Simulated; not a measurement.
**S on a two-dimensional sheet of ZnSe of the honeycomb type: a line through a two-coordinate scan**

How does the energy of S on a two-dimensional sheet of ZnSe of the honeycomb type (2 atoms of substrate and one adsorbate in a 1 × 1 cell) vary with position of S3 along the long diagonal of the hexagonal surface cell, from above Zn1, at height of S3 above the plane of Zn1 = 2.83 Å?

Method: DFT PBE+D3(BJ), scalar-relativistic, plane waves, PAW.

17 further runs of the same task are left out: 17 set aside as unsound or not needed. Runs told in other sessions of the task aren't counted.

**1. Starting point**

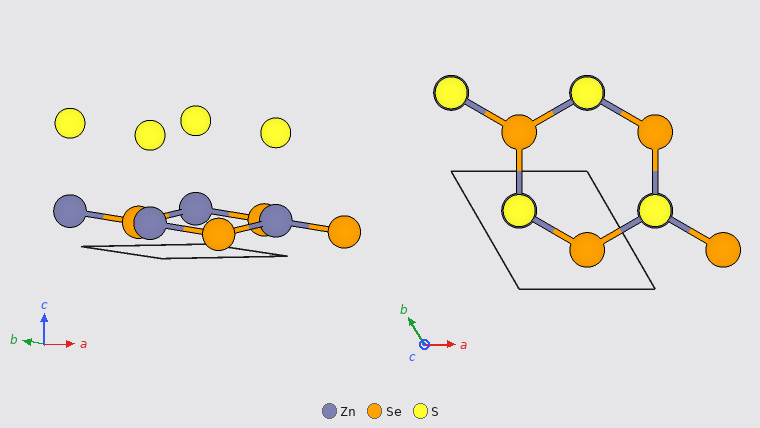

Start, viewed from the side (left, normal up) and from above (right); zinc blue, selenium orange, sulfur yellow; 2×2 surface cells, with atoms on the cell's edges repeated; the outline under the slab is one cell, and the vacuum is left out.

Coordinates:

```
CELL_PARAMETERS angstrom
4.06540 0.00000 0.00000
-2.03270 3.52074 0.00000
0.00000 0.00000 17.25625
ATOMIC_POSITIONS crystal
Zn 0.33333 0.66667 0.24665
Se 0.66667 0.33333 0.23180
S 0.33333 0.66667 0.41065
```

This is the geometry of the first run shown, built on a cell relaxed beforehand with the same method.

**2. Plan of the line**

Atoms count from 1 in the order of the input.

S is moved along a line over the surface and along the normal, above a rigid substrate.

- position of S3 along the long diagonal of the hexagonal surface cell, from above Zn1: 9 values from 0.00 to 6.26 Å, periodic
- height of S3 above the plane of Zn1: 8 values from −0.30 to 4.03 Å

Nothing else is relaxed. Points are written as (first, second).

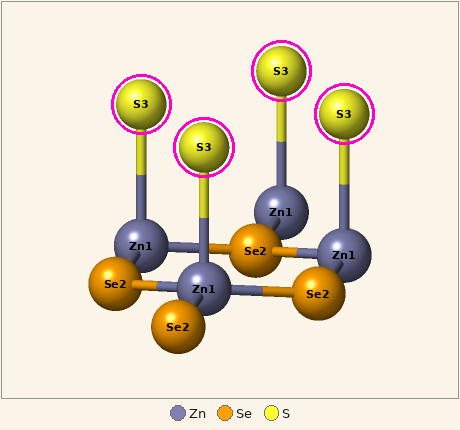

The geometry at (0.00 Å, 2.83 Å). Rings mark the moved atoms.

**3. Point (0.00 Å, 2.83 Å)**

A dipole layer in the vacuum cancels the field that periodic copies would set up if the slab's two faces differ.

Contents of input.yaml:

```yaml
crystal:
  lattice:
    - [4.0653986973, 0.0, 0.0]
    - [-2.0326993487, 3.5207385483, 0.0]
    - [0.0, 0.0, 17.256247732]
  atoms:
    - { symbol: Zn, position: [0.3333333333, 0.6666666667, 0.2466496656] }
    - { symbol: Se, position: [0.6666666667, 0.3333333333, 0.2318001029] }
    - { symbol: S, position: [0.3333333333, 0.6666666667, 0.4106482384], spin: 2.0 }
basis:
  ecutwfc: 420
kpoints:
  mp_grid: { grid: [9, 9, 1] }
hamiltonian:
  xc: pbe
  pseudopotentials: { kind: paw, paw: { folder: soft_1 } }
  dispersion: d3bj
scf:
  occupations: { method: gaussian, width: 0.05 }
output:
  forces: true
  eigenvalues: true
  populations: true
magnetization:
  spin_polarized: true
efield:
  axis: 3
  dipole_correction: true
  ramp_width: 0.04
```

Run with:

```console
$ dft run input.yaml --threads 1 --pin off --max-ram 3072MiB --backend cpu --events-out ev --progress --plain --runs-dir out
```

Standard output (excerpt; [...] marks lines left out):

```text
Warning: RAYON_NUM_THREADS=1 ignored (pool sized by the plan → 1); use --threads N
[...]
Pseudopotentials: kind: paw
Pseudopotential: Zn, paw, valence charge 12, recommended cutoff 420 eV (normal), <dir>
Pseudopotential: Se, paw, valence charge 16, recommended cutoff 420 eV (normal), <dir>
Pseudopotential: S, paw, valence charge 6, recommended cutoff 420 eV (normal), <dir>
Functional definition: PBE
[...]
Crystal: 3 atoms, lattice volume = 246.992 Å³
Basis set: ecut = 420 eV, 4833 PW (Γ), exchange–correlation on 60×60×240 points (8 copies of the dense FFT grid, shifted against one another)
Bands: 22, of which v1, the nominal top of the filled ones, is band 17 counted from 1 (16 counted from 0)
Symmetry: 6 space group operations
k-points: 12 of 81 (time reversal used)
[...]
Starting moments: Σ|m| = 2 μB on 1 of 3 sites
[...]
SCF iter   1: F=—  HF=-9689.507724 eV  |F-HF|=—  |Δ(HF+E_count)|=         —  Δρ=9.67e-3 (↑9.46e-3 ↓9.67e-3)  dr2=1.16e0  dr2_m=3.29e-2  M=2.000 μB ∫|m|=2.017 μB  β_m=0.30  ethr=3.10e-3  p=0.000 e·Å  D=1.79e-5 V/Å  ΔV_dip=-0.00 eV  dr2_dipole=2.12e-2  V_vac-E_F(+/−)=6.23/6.23 eV  ⟨swp⟩=7.9 [...]
spin=Collinear: LDOS preconditioning applied to the charge; magnetization (m = ρ↑ − ρ↓) channel mixes plain (no charge-response kernel on spin).
[...]
spin-set hold released at iteration 6 (site moments contracting): the magnetisation degrees of freedom join the quasi-Newton model from the next iteration; the mixer history was flushed
[...]
density mixer auto → msr1: a metal under ldos (density of states about μ 0.91 of a free-electron gas's, 40 screened modes)
[...]
SCF iter  16: F=-9689.224787 eV  HF=-9689.224787 eV  |F-HF|=2.49e-9  |Δ(HF+E_count)|=   2.14e-8  Δρ=4.37e-7 (↑3.89e-7 ↓4.37e-7)  dr2=2.69e-9  dr2_m=4.56e-11  M=2.000 μB ∫|m|=2.058 μB  ethr=7.42e-11  p=-0.089 e·Å  D=-6.55e-2 V/Å  ΔV_dip=1.13 eV  dr2_dipole=3.26e-10  [...]
SCF converged after 16 iterations
Magnetization: 2.0000 μB (18.0000 up, 16.0000 down)
Absolute magnetization: 2.0540 μB (∫|ρ↑−ρ↓|, with the PAW one-centre terms)
Spin contamination: 0.0065 ħ² per cell (⟨S²⟩ above its minimum at these occupations)
Per-site moments (μB) at R_I (Å): [(0.006429162380446535, 0.9739559524418375), (0.16221187751553134, 0.9739559524418375), (1.3346959461710086, 1.1673749999716352)]
Free energy (F): -9689.224787 eV
[...]
E sigma→0 (E₀):  -9689.222983 eV
Entropy (-TS):   -0.003607 eV (-1.202 meV/atom)
Fermi energy:    -2.771862 eV
Dipole field:    D = -0.065431 V/Å  (p = -0.089311 e·Å, saw-weighted, corrected)
Work function:   Φ+ = 6.4943 eV   Φ− = 5.3652 eV
Levels:          The Fermi level and band energies are counted from a zero that moves with the ramp; work functions are not
[...]
--- Forces (eV/Å), atoms counted from 1 ---
  atom   1  Zn     0.00000000    -0.00000000     1.03757144
  atom   2  Se     0.00000000     0.00000000    -0.24250497
  atom   3  S      0.00000000     0.00000000    -0.79507810
[...]
--- Band table (eV; the first three rows and the last of 24) ---
[... band rows left out ...]
[...]
--- Löwdin populations: 3 sites ---
  site symbol       q [e]    m [muB]
     0     Zn     10.7125    -0.0066
     1     Se     16.9085     0.3072
     2      S      6.1811     1.7169
  spilling = 0.005822 (of n_electrons = 34.000000)
```

It took 34 s on 1 thread of AMD EPYC 7R43 (Zen 3), shared host; peak memory 0.52 GiB.

Read from this run: work function 6.49 eV (top face), 5.37 eV (bottom face); dipole along +c -0.089 e·Å per cell.

**4. The run at (0.78 Å, 2.83 Å)**

Edit input.yaml of step 3 so:

```diff
@@ -8,3 +8,3 @@
     - { symbol: Se, position: [0.6666666667, 0.3333333333, 0.2318001029] }
-    - { symbol: S, position: [0.3333333333, 0.6666666667, 0.4106482384], spin: 2.0 }
+    - { symbol: S, position: [0.4444444444, 0.5555555556, 0.4106482384], spin: 2.0 }
 basis:
```

Run with:

```console
$ dft run input.yaml --threads 1 --pin off --max-ram 3072MiB --backend cpu --events-out ev --progress --plain --runs-dir out
```

Standard output (excerpt; [...] marks lines left out):

```text
[...]
SCF converged after 21 iterations
Magnetization: 2.0000 μB (18.0000 up, 16.0000 down)
Absolute magnetization: 2.0384 μB (∫|ρ↑−ρ↓|, with the PAW one-centre terms)
Spin contamination: 0.0062 ħ² per cell (⟨S²⟩ above its minimum at these occupations)
Per-site moments (μB) at R_I (Å): [(0.005485314449702677, 0.9739559523401022), (0.1427424741523849, 0.9739559523401022), (1.4085849830047008, 1.2111654974191597)]
Free energy (F): -9689.220074 eV
[...]
E sigma→0 (E₀):  -9689.218969 eV
Entropy (-TS):   -0.002209 eV (-0.736 meV/atom)
Fermi energy:    -2.657538 eV
Dipole field:    D = -0.060596 V/Å  (p = -0.082712 e·Å, saw-weighted, corrected)
Work function:   Φ+ = 6.3297 eV   Φ− = 5.2840 eV
Levels:          The Fermi level and band energies are counted from a zero that moves with the ramp; work functions are not
[...]
--- Forces (eV/Å), atoms counted from 1 ---
  atom   1  Zn     0.06890442    -0.03978199     0.85699271
  atom   2  Se    -0.05586147     0.03225163    -0.15948916
  atom   3  S     -0.01304363     0.00753074    -0.69752916
[...]
--- Band table (eV; the first three rows and the last of 50) ---
  k-point 0 ↑: bands = ["-49.8132", "-49.8117", "-49.7727", "-49.7670", "-49.7577", "-15.8413", "-14.5892", "-9.6564", "-9.6547", "-9.1584", "-9.1579", "-9.0923", "-5.6871", "-3.7868", "-3.5328", "-3.4928", "-3.4518", "-3.3361", "-1.1633", "2.1443", "2.8932", "3.2188"]
[...]
--- Löwdin populations: 3 sites ---
  site symbol       q [e]    m [muB]
     0     Zn     10.7176    -0.0062
     1     Se     16.9252     0.2691
     2      S      6.1645     1.7476
  spilling = 0.005664 (of n_electrons = 34.000000)
```

Run time: 43 s. Hardware: 1 thread of AMD EPYC 7R43 (Zen 3), shared host; peak memory 0.61 GiB.

This gives work function 6.33 eV (top face), 5.28 eV (bottom face); dipole along +c -0.083 e·Å per cell.

**5. Grid point (1.56 Å, 2.83 Å)**

Edit input.yaml of step 4 so:

```diff
@@ -8,3 +8,3 @@
     - { symbol: Se, position: [0.6666666667, 0.3333333333, 0.2318001029] }
-    - { symbol: S, position: [0.4444444444, 0.5555555556, 0.4106482384], spin: 2.0 }
+    - { symbol: S, position: [0.5555555556, 0.4444444444, 0.4106482384], spin: 2.0 }
 basis:
```

Run with:

```console
$ dft run input.yaml --threads 1 --pin off --max-ram 3072MiB --backend cpu --events-out ev --progress --plain --runs-dir out
```

Standard output (excerpt; [...] marks lines left out):

```text
Warning: RAYON_NUM_THREADS=1 ignored (pool sized by the plan → 1); use --threads N
[...]
[... 5 set-up lines as earlier in the session ...]
[...]
Crystal: 3 atoms, lattice volume = 246.992 Å³
Basis set: ecut = 420 eV, 4833 PW (Γ), exchange–correlation on 60×60×240 points (8 copies of the dense FFT grid, shifted against one another)
Bands: 22, of which v1, the nominal top of the filled ones, is band 17 counted from 1 (16 counted from 0)
Symmetry: 2 space group operations
k-points: 25 of 81 (time reversal used)
[...]
Starting moments: Σ|m| = 2 μB on 1 of 3 sites
[...]
Per-site moments (μB) at R_I (Å): [(0.004265290431678887, 0.9739559523401022), (0.12412369796744978, 0.9739559523401022), (1.5401030923231724, 1.3133480127148047)]
Free energy (F): -9689.176472 eV
[...]
E sigma→0 (E₀):  -9689.175471 eV
Entropy (-TS):   -0.002001 eV (-0.667 meV/atom)
Fermi energy:    -2.379681 eV
Dipole field:    D = -0.074145 V/Å  (p = -0.101206 e·Å, saw-weighted, corrected)
Work function:   Φ+ = 6.1703 eV   Φ− = 4.8908 eV
Levels:          The Fermi level and band energies are counted from a zero that moves with the ramp; work functions are not
[...]
--- Forces (eV/Å), atoms counted from 1 ---
  atom   1  Zn     0.04492920    -0.02593988     0.56832692
  atom   2  Se     0.02117896    -0.01222768    -0.13397044
  atom   3  S     -0.06611053     0.03816893    -0.43436306
[...]
--- Band table (eV; the first three rows and the last of 50) ---
[... band rows left out ...]
[...]
--- Löwdin populations: 3 sites ---
  site symbol       q [e]    m [muB]
     0     Zn     10.7187    -0.0049
     1     Se     16.9292     0.2304
     2      S      6.1621     1.7808
  spilling = 0.005591 (of n_electrons = 34.000000)
```

Run time: 53 s. Hardware: 1 thread of AMD EPYC 7R43 (Zen 3), shared host; peak memory 0.6 GiB.

From the log: work function 6.17 eV (top face), 4.89 eV (bottom face); dipole along +c -0.101 e·Å per cell.

**6. Grid point (2.35 Å, 2.83 Å)**

Edit input.yaml of step 5 so:

```diff
@@ -8,3 +8,3 @@
     - { symbol: Se, position: [0.6666666667, 0.3333333333, 0.2318001029] }
-    - { symbol: S, position: [0.5555555556, 0.4444444444, 0.4106482384], spin: 2.0 }
+    - { symbol: S, position: [0.6666666667, 0.3333333333, 0.4106482384], spin: 2.0 }
 basis:
```

Run with:

```console
$ dft run input.yaml --threads 1 --pin off --max-ram 3072MiB --backend cpu --events-out ev --progress --plain --runs-dir out
```

Standard output (excerpt; [...] marks lines left out):

```text
[...]
this state was not tested for a lower state beside it, because the mixer in use, unlike msr1, does not test its closes by its own steps (another_mixer; see scf.mixing.algorithm and scf.lower_state_search)
SCF converged after 14 iterations
Magnetization: 2.0000 μB (18.0000 up, 16.0000 down)
Absolute magnetization: 2.0396 μB (∫|ρ↑−ρ↓|, with the PAW one-centre terms)
Spin contamination: 0.0070 ħ² per cell (⟨S²⟩ above its minimum at these occupations)
Per-site moments (μB) at R_I (Å): [(0.0029708261146329257, 0.9739559524418375), (0.11745922207831702, 0.9739559524418375), (1.5240961593048534, 1.27307718969515)]
Free energy (F): -9689.141202 eV
[...]
E sigma→0 (E₀):  -9689.140818 eV
Entropy (-TS):   -0.000768 eV (-0.256 meV/atom)
Fermi energy:    -2.266877 eV
Dipole field:    D = -0.084880 V/Å  (p = -0.115858 e·Å, saw-weighted, corrected)
Work function:   Φ+ = 6.1622 eV   Φ− = 4.6974 eV
Levels:          The Fermi level and band energies are counted from a zero that moves with the ramp; work functions are not
[...]
--- Forces (eV/Å), atoms counted from 1 ---
  atom   1  Zn     0.00000000     0.00000000     0.43576362
  atom   2  Se     0.00000000     0.00000000    -0.18818366
  atom   3  S      0.00000000     0.00000000    -0.24761283
[...]
--- Band table (eV; the first three rows and the last of 24) ---
  k-point 0 ↑: bands = ["-50.0515", "-50.0515", "-50.0001", "-50.0001", "-49.9878", "-16.1005", "-14.2449", "-9.9695", "-9.9695", "-9.4937", "-9.4937", "-9.4172", "-5.8737", "-3.8084", "-3.8084", "-3.3257", "-2.9613", "-2.9613", "-1.7418", "1.9573", "2.8579", "3.0038"]
[...]
--- Löwdin populations: 3 sites ---
  site symbol       q [e]    m [muB]
     0     Zn     10.7164    -0.0066
     1     Se     16.9262     0.2173
     2      S      6.1671     1.7964
  spilling = 0.005599 (of n_electrons = 34.000000)
```

Run time: 17 s. Hardware: 1 thread of AMD EPYC 7R43 (Zen 3), shared host; peak memory 0.52 GiB.

This gives work function 6.16 eV (top face), 4.70 eV (bottom face); dipole along +c -0.116 e·Å per cell.

**7. Point (3.13 Å, 2.83 Å)**

Edit input.yaml of step 6 so:

```diff
@@ -8,3 +8,3 @@
     - { symbol: Se, position: [0.6666666667, 0.3333333333, 0.2318001029] }
-    - { symbol: S, position: [0.6666666667, 0.3333333333, 0.4106482384], spin: 2.0 }
+    - { symbol: S, position: [0.7777777778, 0.2222222222, 0.4106482384], spin: 2.0 }
 basis:
@@ -23,2 +23,6 @@
   populations: true
+  write_density: true
+  write_potential: true
+  elf: true
+  volumetric_format: npy
 magnetization:
```

Run with:

```console
$ dft run input.yaml --threads 1 --pin off --max-ram 3072MiB --backend cpu --events-out ev --progress --plain --runs-dir out
```

Standard output (excerpt; [...] marks lines left out):

```text
Warning: RAYON_NUM_THREADS=1 ignored (pool sized by the plan → 1); use --threads N
[...]
[... 5 set-up lines as earlier in the session ...]
[...]
Crystal: 3 atoms, lattice volume = 246.992 Å³
Basis set: ecut = 420 eV, 4833 PW (Γ), exchange–correlation on 60×60×240 points (8 copies of the dense FFT grid, shifted against one another)
Bands: 22, of which v1, the nominal top of the filled ones, is band 17 counted from 1 (16 counted from 0)
[... 1 set-up line as earlier in the session ...]
k-points: 25 of 81 (time reversal used)
[...]
Starting moments: Σ|m| = 2 μB on 1 of 3 sites
[...]
WARN: The output density's exchange-correlation potential varies sharply where the density is thin. Do not read a vacuum level from v_tot or v_xc, or from such a field of the output density. On a cell that repeats whose density bears no net charge and no dipole along the vacuum's axis use [...]
Absolute magnetization: 2.0343 μB (∫|ρ↑−ρ↓|, with the PAW one-centre terms)
Spin contamination: 0.0065 ħ² per cell (⟨S²⟩ above its minimum at these occupations)
Per-site moments (μB) at R_I (Å): [(0.003549214748042762, 0.9739559523401022), (0.11717549390585422, 0.9739559523401022), (1.5537308992549987, 1.3133480127148047)]
Free energy (F): -9689.146850 eV
[...]
E sigma→0 (E₀):  -9689.146465 eV
Entropy (-TS):   -0.000771 eV (-0.257 meV/atom)
Fermi energy:    -2.340906 eV
Dipole field:    D = -0.075635 V/Å  (p = -0.103240 e·Å, saw-weighted, corrected)
Work function:   Φ+ = 6.1454 eV   Φ− = 4.8402 eV
Levels:          The Fermi level and band energies are counted from a zero that moves with the ramp; work functions are not
[...]
--- Forces (eV/Å), atoms counted from 1 ---
  atom   1  Zn     0.00998974    -0.00576758     0.48454198
  atom   2  Se     0.01106132    -0.00638626    -0.11859520
  atom   3  S     -0.02105447     0.01215580    -0.36595454
[...]
--- Band table (eV; the first three rows and the last of 50) ---
[... band rows left out ...]
[...]
--- Löwdin populations: 3 sites ---
  site symbol       q [e]    m [muB]
     0     Zn     10.7191    -0.0055
     1     Se     16.9332     0.2164
     2      S      6.1592     1.7956
  spilling = 0.005541 (of n_electrons = 34.000000)
```

Run time: 48 s. Hardware: 1 thread of AMD EPYC 7R43 (Zen 3), shared host; peak memory 0.6 GiB.

This gives work function 6.15 eV (top face), 4.84 eV (bottom face); dipole along +c -0.103 e·Å per cell.

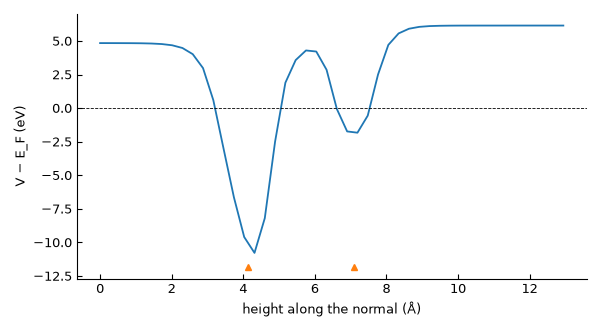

Plane-averaged electrostatic potential energy of an electron across the slab, counted from the Fermi level; triangles mark the atomic planes. The flat parts are the vacuum levels.

Per atom:

```tsv
atom	moment in the atom's sphere (μB)	Löwdin electrons
Zn1	0.00	10.72
Se2	0.12	16.93
S3	1.55	6.16
```

The Löwdin counts miss 0.19 of the 34 electrons, which the atomic orbitals do not span, so they are no charges.

The maps below are laid out on this run's own conventional cell (a, b, c = 7.041, 4.065, 17.256 Å).

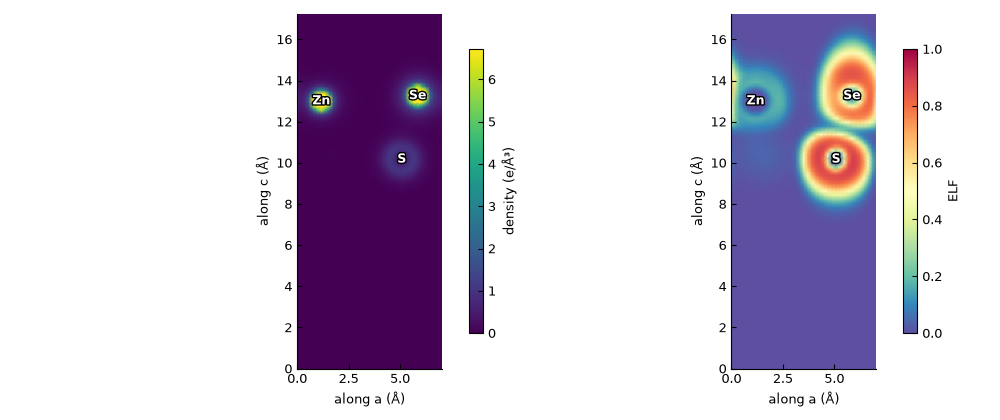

Density (left) and ELF (right) in a lattice plane of the grid's cell (edges 7.04 and 17.26 Å, at 0.500 of the third edge), which holds Zn and Se and S. Only atoms in the plane are labelled; the density scale stops at 6.72 e/Å³. Both are smooth fields of the valence electrons: close to the nuclei they are not physical.

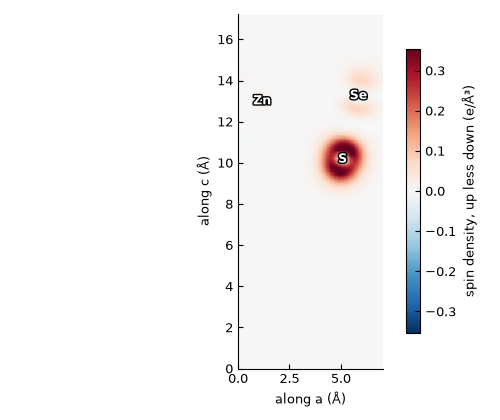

Spin density in a lattice plane of the grid's cell (edges 7.04 and 17.26 Å, at 0.500 of the third edge), which holds Zn and Se and S.

Maxima of ELF outside the ion cores: 0.90 beside S, off the lines to its neighbours, 0.9 Å from S; 0.90 in the shell around S, 0.8 Å from S; 0.85 beside Se, off the lines to its neighbours, 1.1 Å from Se.

**8. Point (4.69 Å, 2.83 Å)**

Edit input.yaml of step 7 so:

```diff
@@ -8,3 +8,3 @@
     - { symbol: Se, position: [0.6666666667, 0.3333333333, 0.2318001029] }
-    - { symbol: S, position: [0.7777777778, 0.2222222222, 0.4106482384], spin: 2.0 }
+    - { symbol: S, position: [1.0, 0.0, 0.4106482384], spin: 2.0 }
 basis:
@@ -23,6 +23,2 @@
   populations: true
-  write_density: true
-  write_potential: true
-  elf: true
-  volumetric_format: npy
 magnetization:
```

Run with:

```console
$ dft run input.yaml --threads 1 --pin off --max-ram 3072MiB --backend cpu --events-out ev --progress --plain --runs-dir out
```

Standard output (excerpt; [...] marks lines left out):

```text
Warning: RAYON_NUM_THREADS=1 ignored (pool sized by the plan → 1); use --threads N
[...]
[... 5 set-up lines as earlier in the session ...]
[...]
Crystal: 3 atoms, lattice volume = 246.992 Å³
Basis set: ecut = 420 eV, 4833 PW (Γ), exchange–correlation on 60×60×240 points (8 copies of the dense FFT grid, shifted against one another)
Bands: 22, of which v1, the nominal top of the filled ones, is band 17 counted from 1 (16 counted from 0)
[... 1 set-up line as earlier in the session ...]
k-points: 12 of 81 (time reversal used)
[...]
Starting moments: Σ|m| = 2 μB on 1 of 3 sites
[...]
Per-site moments (μB) at R_I (Å): [(0.0036709286044280974, 0.9739559524418375), (0.08453386691550964, 0.9739559524418375), (1.7348759766006956, 1.51663497089554)]
Free energy (F): -9688.996802 eV
[...]
E sigma→0 (E₀):  -9688.995807 eV
Entropy (-TS):   -0.001990 eV (-0.663 meV/atom)
Fermi energy:    -2.546894 eV
Dipole field:    D = -0.038993 V/Å  (p = -0.053224 e·Å, saw-weighted, corrected)
Work function:   Φ+ = 6.0250 eV   Φ− = 5.3521 eV
Levels:          The Fermi level and band energies are counted from a zero that moves with the ramp; work functions are not
[...]
--- Forces (eV/Å), atoms counted from 1 ---
  atom   1  Zn    -0.00000000     0.00000000     0.38092104
  atom   2  Se     0.00000000     0.00000000    -0.11581640
  atom   3  S      0.00000000     0.00000000    -0.26511911
[...]
--- Band table (eV; the first three rows and the last of 24) ---
[... band rows left out ...]
[...]
--- Löwdin populations: 3 sites ---
  site symbol       q [e]    m [muB]
     0     Zn     10.7297    -0.0057
     1     Se     16.9775     0.1559
     2      S      6.1109     1.8571
  spilling = 0.005351 (of n_electrons = 34.000000)
```

Run time: 23 s. Hardware: 1 thread of AMD EPYC 7R43 (Zen 3), shared host; peak memory 0.52 GiB.

Read from this run: work function 6.03 eV (top face), 5.35 eV (bottom face); dipole along +c -0.053 e·Å per cell.

(Continued in part 2 of 2.)
